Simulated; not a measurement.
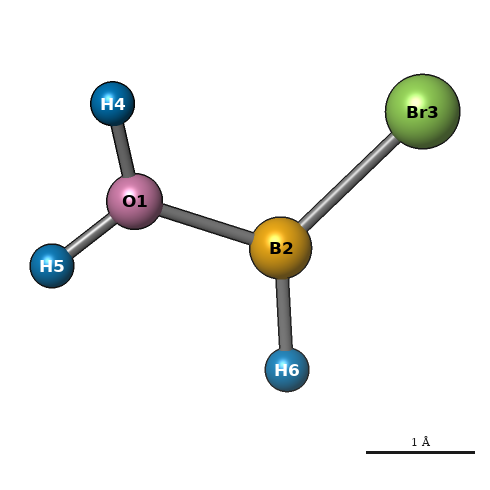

The view is orthographic, and the bar gives the scale. Charge +1, singlet. The geometry was computed by an optimisation with PBE0-D4/def2-TZVP. No frequency run is at hand to confirm it as a minimum.

Give an XYZ file in the frame of the picture: x to the right, y up, z towards the viewer, origin at the mean of the atomic positions.

```xyz
6
BBrH3O
O   -0.75   0.14   0.16
B    0.61  -0.29  -0.18
Br   1.93   0.98  -0.02
H   -0.95   1.05   0.45
H   -1.51  -0.46   0.10
H    0.67  -1.42  -0.51
```

Time and hardware: the PBE0-D4/def2-TZVP run behind this (6 atoms in its input) took 17 s on 2 threads of Arm Neoverse V2. The host was shared, and the program was a development build.
